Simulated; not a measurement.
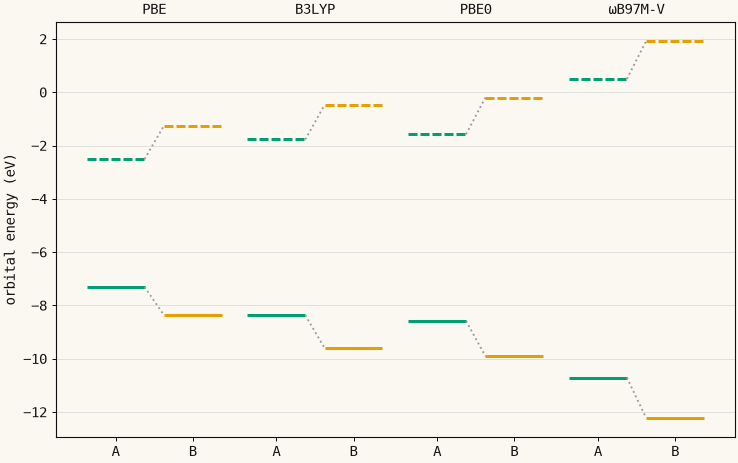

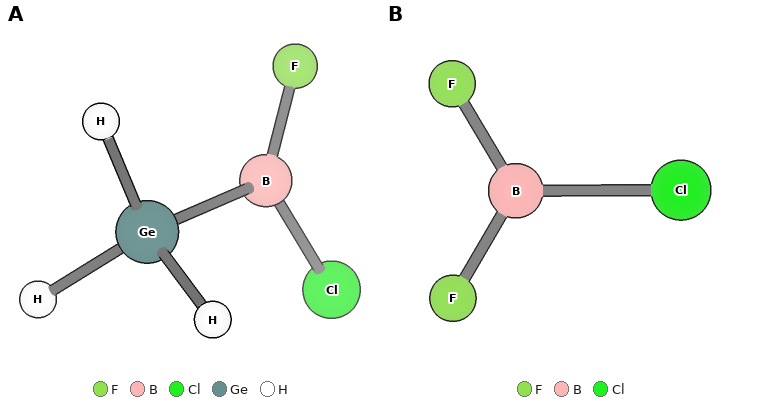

One change: A, BGeH₃ClF (SMILES F[B](Cl)[GeH3]), becomes B, BClF₂ (SMILES FB(F)Cl). GeH₃ on B is replaced by F. HOMO (solid) and LUMO (dashed) computed in def2-TZVPP at PBE0-D4/def2-TZVP geometries, both minima by their frequencies, gas phase. Empty levels above zero depend strongly on the basis.

**What does the change do to HOMO and LUMO?**

PBE: the HOMO falls by 1.05 eV, the LUMO rises by 1.25 eV, and the separation goes from 4.80 to 7.09 eV. B3LYP: the HOMO falls by 1.24 eV, the LUMO rises by 1.30 eV, and the separation goes from 6.59 to 9.13 eV. PBE0: the HOMO falls by 1.33 eV, the LUMO rises by 1.37 eV, and the separation goes from 7.01 to 9.71 eV. ωB97M-V: the HOMO falls by 1.51 eV, the LUMO rises by 1.43 eV, and the separation goes from 11.21 to 14.14 eV.

**Do the functionals agree on the effect?**

They agree on the direction for both levels; the HOMO shift lies between −1.51 and −1.05 eV and the LUMO shift between 1.25 and 1.43 eV, while the separations themselves differ by up to 7.1 eV between functionals.
